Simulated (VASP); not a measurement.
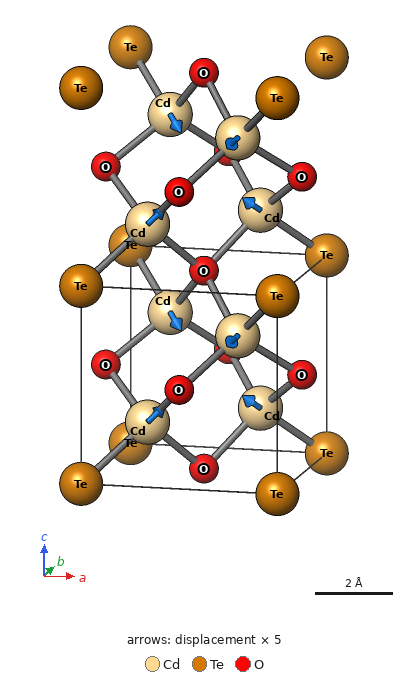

A relaxation of a crystal of Cd₄TeO₃ (a generated structure, set up in P-43m). The starting structure is drawn; blue arrows show the displacements (the part carried along by the change of the cell is left out), 5 times their true length.

A ball-and-stick model of the cell of the calculation, repeated 1 × 1 × 2 with one cell outlined, seen slightly off an axis.

The run lets cell and atoms move.

Theory: VASP, Kohn-Sham DFT of a periodic cell, PBE, VASP PAW PBE potentials, recommended.

Input file:
```
SYSTEM = Cd4TeO3
ALGO = Fast ; EDIFF = 1E-4
EDIFFG = -0.08 ; ENCUT = 520
GGA = PE ; IBRION = 2
ISIF = 3 ; ISMEAR = 0
LASPH = .True. ; LCHARG = .False.
LREAL = .False. ; LWAVE = .False.
NELM = 60 ; NSW = 24
PREC = Normal ; SIGMA = 0.15
```

Launched with:
```bash
cat potpaw_PBE.64/Cd/POTCAR potpaw_PBE.64/Te/POTCAR potpaw_PBE.64/O/POTCAR > POTCAR
mpirun -np 1 vasp_std > vasp.out
```

Question: Atoms of which element are displaced furthest, and by how much?

Answer: Cadmium: up to 0.14 Å, against 0.00 Å for oxygen.

Question: What happened in the run?

Answer: The energy falls by 130 meV per atom in 5 geometry steps. The largest force component goes from 1.3 to 0.022 eV/Å. Pressure: 11.19 GPa at the start and 0.52 GPa at the end. The largest moves relative to the cell, 0.14 Å, are those of Cd atoms. O and Te stay in place. The drawn cell changes as follows: a = b = c 5.320 → 5.478 Å (+3.0 %); the volume changes by +9.2 %. Near-neighbour distances that change, for instance: Cd–Te 2.488 → 2.703 Å, Cd–O 2.249 → 2.283 Å. Bond angles that change, for instance: Cd–O–Cd 100.6° → 93.8°, Cd–O–Cd 114.1° → 117.9°, Te–Cd–O 105.0° → 101.6°. The space group stays P-43m (No. 215).

The PBE cell relaxation behind this (8 atoms in its input) took 45 s (wall time) on one MPI rank of Intel Xeon 6975P-C (Granite Rapids). The host was shared, so the time is rough.
